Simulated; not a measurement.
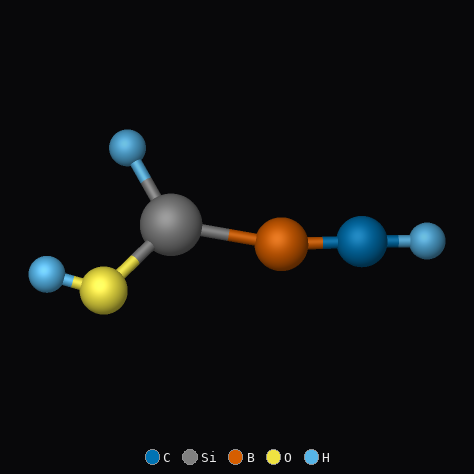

The geometry was computed by an optimisation with PBE0-D4/def2-TZVP. No frequency run is at hand to confirm it as a minimum. Properties computed with RKS PBE0-D4/def2-TZVPP.

What does the calculation give?

The species is CH₃BOSi.
- HOMO energy (Kohn–Sham orbital): −6.27 eV
- LUMO energy (Kohn–Sham orbital): −2.73 eV
- HOMO–LUMO gap: 3.54 eV
- dispersion correction: −11.2 kJ/mol

Run time: the PBE0-D4/def2-TZVPP run behind this (7 atoms in its input) took 0.85 s of wall time on 2 threads of AMD EPYC 9R45. The host was shared with other jobs. The program was a development build.
